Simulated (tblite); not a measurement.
Geometry relaxation of C$_{4}$H$_{8}$FNSi$_{2}$ (part 1 of 2)

C$_{4}$H$_{8}$FNSi$_{2}$, computed with GFN2-xTB geometry optimisation, gas phase (tblite 0.8.0).

It belongs to a series of runs on one base structure; here: C replaced by Si.

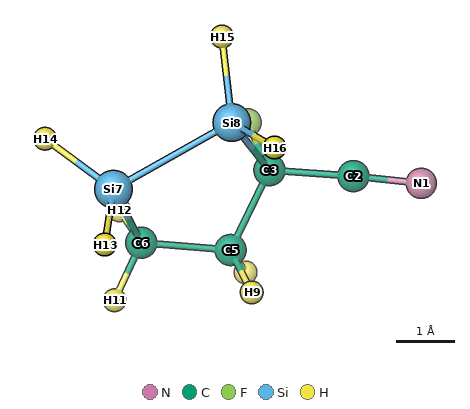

**Figure 1.** The starting structure (ball-and-stick view, seen at a tilt; atoms are numbered from 1 in the order of the input). Bond lengths as drawn: C–C 1.45 to 1.55 Å, C–F 1.38 Å, C–H 1.09 to 1.10 Å, C–N 1.18 Å, C–Si 1.90 to 1.91 Å, H–Si 1.48 to 1.50 Å and Si–Si 2.35 Å.

**Input file**
```
{"job": {"kind": "relax", "xc": "GFN2-xTB", "basis": "xTB"}, "charge": 0, "multiplicity": 1}
N      3.466200     0.517800     1.033100
C      2.420200     0.472600     0.494500
C      1.118900     0.372200    -0.144900
F      1.238700     0.794300    -1.457000
C      0.601500    -1.086800    -0.163100
C     -0.823900    -1.149900    -0.767900
Si    -1.941300     0.125800     0.082100
Si    -0.156400     1.531900     0.676800
H      0.606300    -1.515800     0.843700
H      1.265200    -1.709500    -0.775400
H     -1.236500    -2.158200    -0.656700
H     -0.782900    -0.925100    -1.835300
H     -2.583300    -0.461400     1.304900
H     -2.907200     0.729400    -0.865600
H     -0.260500     2.886900     0.051000
H     -0.032500     1.584900     2.168300
```

The first line tells a small driver script what to run in tblite; the rest is the geometry in Å.

Hardware: 1 CPU thread, shared host.

Launched with:
```bash
OMP_NUM_THREADS=1 python <driver script> task.json out
```

**Output**
```
step      E/eV     max force
  0    -644.51213    3.806
  1    -644.29388   11.911
  2    -644.67611    0.732
  3    -644.70112    0.464
  4    -644.73609    0.363
  5    -644.74447    0.300
  6    -644.76599    0.306
  7    -644.77967    0.363
  8    -644.79467    0.377
  9    -644.80375    0.268
 10    -644.80969    0.225
 11    -644.81333    0.189
 12    -644.81588    0.109
 13    -644.81738    0.086
 14    -644.81836    0.083
 15    -644.81904    0.074
 16    -644.81952    0.060
 17    -644.81986    0.045
 18    -644.82019    0.048
 19    -644.82055    0.044
 20    -644.82082    0.036
 21    -644.82097    0.024
 22    -644.82106    0.025
 23    -644.82114    0.025
 24    -644.82123    0.022
 25    -644.82130    0.017
 26    -644.82136    0.024
 27    -644.82142    0.025
 28    -644.82147    0.016
 29    -644.82152    0.015
 30    -644.82155    0.014
 31    -644.82158    0.017
 32    -644.82162    0.021
 33    -644.82166    0.019
 34    -644.82170    0.016
 35    -644.82172    0.014
 36    -644.82174    0.015
 37    -644.82176    0.012
 38    -644.82177    0.006
```

**Trajectory as extended XYZ (Å, eV, eV/Å), 30 of the 39 frames kept, from step=0 to step=38**
```
16
Properties=species:S:1:pos:R:3:forces:R:3 step=0 energy=-644.51213
N     3.4662    0.5178    1.0331   -3.4110  -0.0450  -1.6870
C     2.4202    0.4726    0.4945    2.8580  -0.2080   1.3940
C     1.1189    0.3722   -0.1449    0.9580  -0.5930   0.4590
F     1.2387    0.7943   -1.4570    0.0410   0.1500  -0.4470
C     0.6015   -1.0868   -0.1631   -0.3580  -0.0430  -0.3460
C    -0.8239   -1.1499   -0.7679    0.1680  -0.2310   0.1970
Si   -1.9413    0.1258    0.0821   -0.1360   0.5580   0.5230
Si   -0.1564    1.5319    0.6768   -1.5210   0.6430   0.6010
H     0.6063   -1.5158    0.8437   -0.0120   0.2550  -0.0080
H     1.2652   -1.7095   -0.7754    0.0760   0.1730   0.0380
H    -1.2365   -2.1582   -0.6567    0.2760   0.0770  -0.1200
H    -0.7829   -0.9251   -1.8353    0.1290  -0.1160   0.0340
H    -2.5833   -0.4614    1.3049    0.0720   0.1470  -0.5680
H    -2.9072    0.7294   -0.8656    0.0830  -0.3020   0.2590
H    -0.2605    2.8869    0.0510    0.4570  -0.5440   0.2900
H    -0.0325    1.5849    2.1683    0.3200   0.0780  -0.6190
16
Properties=species:S:1:pos:R:3:forces:R:3 step=1 energy=-644.29388
N     3.4175    0.5171    1.0090    9.4330   0.5830   4.9380
C     2.4610    0.4696    0.5144  -10.4950  -0.8990  -5.5600
C     1.1326    0.3638   -0.1383    0.7120  -0.0680   0.5130
F     1.2393    0.7964   -1.4634    0.1490   0.0280  -0.0010
C     0.5964   -1.0874   -0.1680    0.0190   0.0110  -0.0760
C    -0.8215   -1.1532   -0.7651   -0.0100   0.0990   0.0900
Si   -1.9432    0.1338    0.0895    0.0180   0.3430   0.2910
Si   -0.1781    1.5411    0.6854   -0.8880   0.1150   0.2150
H     0.6061   -1.5122    0.8436   -0.0280   0.2380  -0.0690
H     1.2663   -1.7070   -0.7748    0.0620   0.1000  -0.0020
H    -1.2326   -2.1571   -0.6584    0.2060  -0.0470  -0.0760
H    -0.7811   -0.9268   -1.8348    0.1020  -0.1070   0.1030
H    -2.5823   -0.4593    1.2968   -0.0060   0.0910  -0.4230
H    -2.9060    0.7251   -0.8619    0.0300  -0.2610   0.2150
H    -0.2540    2.8791    0.0552    0.3980  -0.3340   0.2160
H    -0.0279    1.5860    2.1594    0.2970   0.1080  -0.3740
16
Properties=species:S:1:pos:R:3:forces:R:3 step=3 energy=-644.70112
N     3.4420    0.5210    1.0234   -0.3220   0.0650  -0.1100
C     2.4256    0.4599    0.4937    0.1760  -0.2380   0.0380
C     1.1389    0.3593   -0.1335   -0.2630   0.0020  -0.0400
F     1.2412    0.7979   -1.4651    0.0510   0.0280   0.0770
C     0.5950   -1.0880   -0.1701    0.0150   0.0290  -0.0200
C    -0.8214   -1.1512   -0.7628   -0.0500   0.1140   0.0800
Si   -1.9432    0.1416    0.0963    0.0280   0.1210   0.0740
Si   -0.2005    1.5454    0.6916   -0.4560  -0.0640   0.0590
H     0.6055   -1.5066    0.8421   -0.0240   0.1760  -0.0230
H     1.2679   -1.7044   -0.7748    0.0570   0.0630  -0.0230
H    -1.2275   -2.1579   -0.6602    0.1700  -0.0230  -0.0430
H    -0.7787   -0.9293   -1.8326    0.0770  -0.0650   0.0770
H    -2.5824   -0.4571    1.2867   -0.0730   0.0360  -0.2660
H    -2.9052    0.7189   -0.8567   -0.0200  -0.2020   0.1630
H    -0.2442    2.8711    0.0602    0.3550  -0.1580   0.1340
H    -0.0207    1.5885    2.1504    0.2780   0.1170  -0.1750
16
Properties=species:S:1:pos:R:3:forces:R:3 step=4 energy=-644.73609
N     3.4323    0.5255    1.0217    0.1160   0.0340   0.0840
C     2.4233    0.4444    0.4889   -0.3370  -0.0930  -0.0960
C     1.1305    0.3566   -0.1327   -0.2090   0.1320  -0.0130
F     1.2445    0.8000   -1.4629   -0.0060   0.0360   0.0870
C     0.5947   -1.0870   -0.1725   -0.0410   0.0820  -0.0220
C    -0.8235   -1.1454   -0.7579    0.0130  -0.0430   0.0220
Si   -1.9421    0.1513    0.1033   -0.0780  -0.1760  -0.1620
Si   -0.2334    1.5450    0.6979    0.1700  -0.1230  -0.0650
H     0.6042   -1.4956    0.8404   -0.0060   0.0850   0.0620
H     1.2713   -1.7001   -0.7759    0.0190   0.0340  -0.0260
H    -1.2170   -2.1593   -0.6632    0.0960   0.0340   0.0070
H    -0.7738   -0.9335   -1.8279    0.0320   0.0140   0.0260
H    -2.5858   -0.4543    1.2692   -0.1730  -0.0600  -0.0330
H    -2.9057    0.7064   -0.8465   -0.1200  -0.1040   0.0420
H    -0.2228    2.8595    0.0690    0.2800   0.0390   0.0350
H    -0.0042    1.5952    2.1375    0.2430   0.1100   0.0520
16
Properties=species:S:1:pos:R:3:forces:R:3 step=5 energy=-644.74447
N     3.4288    0.5271    1.0212    0.0560   0.0070   0.0440
C     2.4202    0.4391    0.4876   -0.2970  -0.0230  -0.0370
C     1.1253    0.3579   -0.1327   -0.1190   0.1050   0.0060
F     1.2452    0.8011   -1.4610   -0.0250   0.0520   0.0500
C     0.5939   -1.0856   -0.1732   -0.0380   0.0660  -0.0040
C    -0.8237   -1.1444   -0.7564    0.0320  -0.0700  -0.0130
Si   -1.9430    0.1511    0.1027   -0.0890  -0.2140  -0.1550
Si   -0.2394    1.5433    0.6986    0.2580  -0.0890  -0.0550
H     0.6037   -1.4914    0.8407    0.0000   0.0690   0.0600
H     1.2725   -1.6984   -0.7765   -0.0040   0.0460  -0.0090
H    -1.2128   -2.1592   -0.6638    0.0640   0.0110   0.0190
H    -0.7721   -0.9345   -1.8262    0.0200   0.0310   0.0030
H    -2.5894   -0.4545    1.2642   -0.1860  -0.0790   0.0110
H    -2.9077    0.7015   -0.8432   -0.1570  -0.0730  -0.0070
H    -0.2129    2.8571    0.0719    0.2580   0.0620   0.0170
H     0.0039    1.5986    2.1348    0.2260   0.1000   0.0730
16
Properties=species:S:1:pos:R:3:forces:R:3 step=7 energy=-644.77967
N     3.4068    0.5323    1.0162   -0.2030  -0.1130  -0.1020
C     2.3959    0.4188    0.4866    0.0790   0.2780   0.2200
C     1.0997    0.3672   -0.1320    0.2340  -0.1190  -0.0120
F     1.2455    0.8114   -1.4522   -0.0900   0.1100  -0.1150
C     0.5892   -1.0767   -0.1751    0.0170  -0.0250   0.0640
C    -0.8220   -1.1452   -0.7536    0.0440  -0.1110  -0.1210
Si   -1.9530    0.1354    0.0922   -0.0330  -0.0720   0.0690
Si   -0.2472    1.5324    0.7002    0.1940   0.1070   0.0650
H     0.6020   -1.4681    0.8456    0.0130  -0.0010   0.0180
H     1.2758   -1.6862   -0.7785   -0.0690   0.0840   0.0730
H    -1.1918   -2.1615   -0.6649   -0.0640  -0.1590   0.0280
H    -0.7634   -0.9358   -1.8202   -0.0140   0.0550  -0.1220
H    -2.6189   -0.4618    1.2437   -0.1630  -0.1160   0.0840
H    -2.9303    0.6762   -0.8323   -0.2280   0.0160  -0.1620
H    -0.1510    2.8503    0.0854    0.1560   0.0390  -0.0130
H     0.0552    1.6203    2.1276    0.1280   0.0280   0.0250
16
Properties=species:S:1:pos:R:3:forces:R:3 step=8 energy=-644.79467
N     3.3948    0.5316    1.0131   -0.0780  -0.1060  -0.0100
C     2.3814    0.4174    0.4907    0.1500   0.3000   0.1730
C     1.0927    0.3696   -0.1325    0.2030  -0.1280  -0.0720
F     1.2427    0.8195   -1.4506   -0.0890   0.0860  -0.1230
C     0.5872   -1.0725   -0.1742    0.0240  -0.0540   0.0470
C    -0.8198   -1.1496   -0.7559   -0.0120  -0.0710  -0.0990
Si   -1.9593    0.1238    0.0873   -0.0260   0.0920   0.1430
Si   -0.2416    1.5291    0.7017    0.0020   0.1480   0.0970
H     0.6016   -1.4571    0.8491    0.0100  -0.0330   0.0070
H     1.2754   -1.6780   -0.7776   -0.0350   0.0390   0.0770
H    -1.1835   -2.1669   -0.6643   -0.0760  -0.1810  -0.0040
H    -0.7597   -0.9345   -1.8210   -0.0190   0.0220  -0.1330
H    -2.6389   -0.4694    1.2373   -0.1040  -0.0980   0.0460
H    -2.9486    0.6646   -0.8321   -0.1390  -0.0070  -0.1200
H    -0.1161    2.8494    0.0912    0.1090  -0.0010  -0.0140
H     0.0843    1.6318    2.1262    0.0810  -0.0080  -0.0160
16
Properties=species:S:1:pos:R:3:forces:R:3 step=9 energy=-644.80375
N     3.3888    0.5292    1.0124    0.0800  -0.0680   0.1000
C     2.3735    0.4226    0.4953    0.1150   0.2350   0.0560
C     1.0919    0.3692   -0.1343    0.0820  -0.0380  -0.0790
F     1.2393    0.8259   -1.4517   -0.0720   0.0420  -0.0890
C     0.5863   -1.0708   -0.1728    0.0050  -0.0490   0.0100
C    -0.8188   -1.1538   -0.7590   -0.0650  -0.0230  -0.0450
Si   -1.9638    0.1182    0.0865   -0.0280   0.1570   0.1300
Si   -0.2368    1.5296    0.7039   -0.1030   0.1090   0.0730
H     0.6016   -1.4516    0.8516    0.0040  -0.0460   0.0030
H     1.2746   -1.6727   -0.7756    0.0150  -0.0260   0.0550
H    -1.1802   -2.1733   -0.6640   -0.0550  -0.1260  -0.0370
H    -0.7581   -0.9331   -1.8241   -0.0220  -0.0170  -0.0900
H    -2.6530   -0.4760    1.2350   -0.0550  -0.0730   0.0020
H    -2.9621    0.6577   -0.8344   -0.0420  -0.0410  -0.0510
H    -0.0936    2.8494    0.0940    0.0820  -0.0120  -0.0150
H     0.1029    1.6385    2.1258    0.0580  -0.0230  -0.0220
16
Properties=species:S:1:pos:R:3:forces:R:3 step=10 energy=-644.80969
N     3.3873    0.5262    1.0143    0.1550  -0.0280   0.1600
C     2.3707    0.4310    0.4992    0.0530   0.1410  -0.0550
C     1.0933    0.3684   -0.1369   -0.0200   0.0680  -0.0360
F     1.2356    0.8306   -1.4543   -0.0530  -0.0030  -0.0400
C     0.5858   -1.0707   -0.1719   -0.0140  -0.0180  -0.0230
C    -0.8195   -1.1572   -0.7620   -0.0860   0.0160   0.0090
Si   -1.9672    0.1177    0.0884   -0.0240   0.1330   0.0720
Si   -0.2350    1.5321    0.7066   -0.1190   0.0380   0.0220
H     0.6017   -1.4495    0.8534   -0.0040  -0.0430  -0.0040
H     1.2743   -1.6702   -0.7732    0.0490  -0.0790   0.0270
H    -1.1796   -2.1796   -0.6646   -0.0280  -0.0360  -0.0610
H    -0.7576   -0.9326   -1.8280   -0.0290  -0.0480  -0.0230
H    -2.6626   -0.4816    1.2340   -0.0200  -0.0470  -0.0300
H    -2.9713    0.6530   -0.8371    0.0280  -0.0630   0.0080
H    -0.0787    2.8495    0.0952    0.0640  -0.0040  -0.0180
H     0.1151    1.6419    2.1255    0.0470  -0.0270  -0.0090
16
Properties=species:S:1:pos:R:3:forces:R:3 step=12 energy=-644.81588
N     3.3897    0.5219    1.0226    0.0240   0.0080   0.0930
C     2.3737    0.4459    0.5009    0.0140   0.0170  -0.0970
C     1.0945    0.3714   -0.1399   -0.0340   0.0960   0.0380
F     1.2292    0.8347   -1.4588   -0.0370  -0.0320   0.0210
C     0.5847   -1.0711   -0.1723    0.0050   0.0390  -0.0210
C    -0.8241   -1.1591   -0.7639   -0.0160   0.0420   0.0460
Si   -1.9714    0.1232    0.0938   -0.0050  -0.0200  -0.0240
Si   -0.2396    1.5363    0.7102   -0.0010  -0.0200  -0.0300
H     0.6014   -1.4495    0.8542   -0.0160  -0.0150  -0.0310
H     1.2764   -1.6720   -0.7694    0.0190  -0.0660   0.0160
H    -1.1804   -2.1865   -0.6686   -0.0120   0.0790  -0.0500
H    -0.7591   -0.9349   -1.8321   -0.0480  -0.0480   0.0550
H    -2.6727   -0.4893    1.2311    0.0030  -0.0190  -0.0360
H    -2.9783    0.6450   -0.8390    0.0500  -0.0480   0.0310
H    -0.0609    2.8492    0.0954    0.0310   0.0120  -0.0160
H     0.1293    1.6437    2.1244    0.0230  -0.0240   0.0050
16
Properties=species:S:1:pos:R:3:forces:R:3 step=13 energy=-644.81738
N     3.3900    0.5211    1.0267   -0.0510   0.0110   0.0400
C     2.3759    0.4500    0.4993    0.0190  -0.0030  -0.0570
C     1.0939    0.3743   -0.1398    0.0030   0.0400   0.0310
F     1.2267    0.8349   -1.4596   -0.0380  -0.0200   0.0190
C     0.5846   -1.0704   -0.1729    0.0200   0.0400  -0.0020
C    -0.8259   -1.1584   -0.7632    0.0280   0.0350   0.0340
Si   -1.9726    0.1248    0.0951    0.0090  -0.0620  -0.0280
Si   -0.2421    1.5372    0.7106    0.0460  -0.0060  -0.0220
H     0.6010   -1.4497    0.8535   -0.0160  -0.0030  -0.0330
H     1.2775   -1.6741   -0.7681   -0.0110  -0.0280   0.0210
H    -1.1808   -2.1865   -0.6709   -0.0170   0.0810  -0.0250
H    -0.7605   -0.9368   -1.8317   -0.0500  -0.0250   0.0470
H    -2.6751   -0.4916    1.2290    0.0030  -0.0170  -0.0240
H    -2.9787    0.6415   -0.8385    0.0270  -0.0290   0.0110
H    -0.0553    2.8491    0.0953    0.0180   0.0110  -0.0130
H     0.1336    1.6436    2.1238    0.0100  -0.0240  -0.0010
16
Properties=species:S:1:pos:R:3:forces:R:3 step=14 energy=-644.81836
N     3.3892    0.5208    1.0301   -0.0820   0.0110   0.0080
C     2.3775    0.4524    0.4971    0.0210  -0.0090  -0.0160
C     1.0935    0.3769   -0.1393    0.0310  -0.0160   0.0080
F     1.2244    0.8348   -1.4596   -0.0390  -0.0020   0.0040
C     0.5849   -1.0692   -0.1734    0.0250   0.0240   0.0120
C    -0.8264   -1.1571   -0.7621    0.0500   0.0230   0.0160
Si   -1.9731    0.1246    0.0954    0.0220  -0.0600  -0.0110
Si   -0.2429    1.5375    0.7106    0.0560   0.0090  -0.0070
H     0.6003   -1.4498    0.8525   -0.0130   0.0040  -0.0200
H     1.2780   -1.6759   -0.7668   -0.0260   0.0050   0.0220
H    -1.1812   -2.1849   -0.6729   -0.0200   0.0590   0.0010
H    -0.7623   -0.9385   -1.8305   -0.0420   0.0010   0.0230
H    -2.6766   -0.4934    1.2271    0.0010  -0.0190  -0.0120
H    -2.9784    0.6386   -0.8379    0.0070  -0.0140  -0.0090
H    -0.0512    2.8491    0.0950    0.0090   0.0070  -0.0100
H     0.1368    1.6431    2.1234    0.0010  -0.0240  -0.0080
16
Properties=species:S:1:pos:R:3:forces:R:3 step=16 energy=-644.81952
N     3.3858    0.5211    1.0352   -0.0410   0.0170   0.0090
C     2.3788    0.4549    0.4937    0.0060  -0.0160   0.0170
C     1.0942    0.3789   -0.1390    0.0210  -0.0450  -0.0330
F     1.2196    0.8348   -1.4598   -0.0300   0.0150  -0.0250
C     0.5863   -1.0668   -0.1731    0.0060  -0.0160   0.0130
C    -0.8246   -1.1550   -0.7604    0.0230   0.0040  -0.0130
Si   -1.9727    0.1216    0.0952    0.0250   0.0110   0.0220
Si   -0.2404    1.5382    0.7100    0.0150   0.0080   0.0030
H     0.5990   -1.4496    0.8509   -0.0040   0.0090   0.0200
H     1.2774   -1.6775   -0.7643   -0.0080   0.0190   0.0040
H    -1.1828   -2.1807   -0.6747   -0.0110   0.0090   0.0330
H    -0.7665   -0.9399   -1.8287   -0.0120   0.0340  -0.0180
H    -2.6788   -0.4969    1.2245    0.0040  -0.0200  -0.0040
H    -2.9782    0.6345   -0.8380    0.0040  -0.0090  -0.0140
H    -0.0456    2.8498    0.0941    0.0040  -0.0010  -0.0050
H     0.1408    1.6414    2.1227   -0.0030  -0.0200  -0.0080
16
Properties=species:S:1:pos:R:3:forces:R:3 step=17 energy=-644.81986
N     3.3841    0.5215    1.0373   -0.0090   0.0200   0.0220
C     2.3789    0.4554    0.4928   -0.0070  -0.0200   0.0090
C     1.0952    0.3784   -0.1397   -0.0010  -0.0230  -0.0330
F     1.2172    0.8352   -1.4604   -0.0210   0.0110  -0.0270
C     0.5869   -1.0665   -0.1727   -0.0060  -0.0230   0.0030
C    -0.8234   -1.1542   -0.7602   -0.0050   0.0020  -0.0150
Si   -1.9719    0.1208    0.0956    0.0160   0.0360   0.0220
Si   -0.2388    1.5386    0.7099    0.0000  -0.0010  -0.0020
H     0.5985   -1.4494    0.8509   -0.0010   0.0100   0.0300
H     1.2769   -1.6775   -0.7634    0.0100   0.0060  -0.0080
H    -1.1837   -2.1790   -0.6744   -0.0030  -0.0020   0.0350
H    -0.7682   -0.9394   -1.8285    0.0030   0.0360  -0.0210
H    -2.6794   -0.4985    1.2238    0.0080  -0.0180  -0.0050
H    -2.9781    0.6331   -0.8385    0.0140  -0.0120  -0.0050
H    -0.0438    2.8502    0.0936    0.0040  -0.0030  -0.0030
H     0.1419    1.6403    2.1224   -0.0010  -0.0180  -0.0030
16
Properties=species:S:1:pos:R:3:forces:R:3 step=18 energy=-644.82019
N     3.3822    0.5224    1.0398    0.0130   0.0210   0.0310
C     2.3790    0.4555    0.4921   -0.0180  -0.0190  -0.0040
C     1.0961    0.3776   -0.1409   -0.0200   0.0040  -0.0230
F     1.2145    0.8358   -1.4617   -0.0110   0.0010  -0.0210
C     0.5874   -1.0665   -0.1723   -0.0160  -0.0210  -0.0080
C    -0.8223   -1.1535   -0.7603   -0.0300   0.0010  -0.0110
Si   -1.9708    0.1207    0.0964    0.0040   0.0450   0.0150
Si   -0.2373    1.5390    0.7096   -0.0050  -0.0100  -0.0070
H     0.5980   -1.4491    0.8515    0.0020   0.0120   0.0290
H     1.2767   -1.6776   -0.7626    0.0240  -0.0100  -0.0160
H    -1.1846   -2.1774   -0.6735    0.0030  -0.0080   0.0300
H    -0.7698   -0.9382   -1.8288    0.0150   0.0320  -0.0140
H    -2.6798   -0.5005    1.2230    0.0120  -0.0140  -0.0060
H    -2.9776    0.6314   -0.8390    0.0220  -0.0140   0.0040
H    -0.0421    2.8504    0.0930    0.0040  -0.0050  -0.0020
H     0.1429    1.6388    2.1221    0.0020  -0.0150   0.0030
16
Properties=species:S:1:pos:R:3:forces:R:3 step=20 energy=-644.82082
N     3.3779    0.5254    1.0460    0.0010   0.0120   0.0170
C     2.3790    0.4545    0.4906   -0.0180   0.0020  -0.0120
C     1.0968    0.3762   -0.1443   -0.0240   0.0250   0.0030
F     1.2087    0.8366   -1.4650    0.0090  -0.0190  -0.0020
C     0.5876   -1.0676   -0.1721   -0.0150   0.0000  -0.0200
C    -0.8220   -1.1516   -0.7608   -0.0360   0.0000   0.0050
Si   -1.9685    0.1229    0.0989   -0.0140   0.0170  -0.0020
Si   -0.2349    1.5394    0.7089    0.0100  -0.0090  -0.0050
H     0.5970   -1.4475    0.8536    0.0040   0.0160  -0.0050
H     1.2774   -1.6783   -0.7620    0.0160  -0.0240  -0.0090
H    -1.1864   -2.1744   -0.6701    0.0020  -0.0100   0.0060
H    -0.7719   -0.9344   -1.8296    0.0250   0.0100   0.0100
H    -2.6795   -0.5049    1.2208    0.0160  -0.0040  -0.0010
H    -2.9750    0.6275   -0.8397    0.0160  -0.0020   0.0050
H    -0.0387    2.8504    0.0919    0.0030  -0.0040   0.0010
H     0.1448    1.6349    2.1214    0.0040  -0.0090   0.0100
```

The GFN2-xTB geometry optimisation behind this (16 atoms in its input) took 1.5 s of wall time on one thread of Intel Xeon at 2.5 GHz, with a peak memory of 0.18 GiB. The machine was shared, so the time is rough.
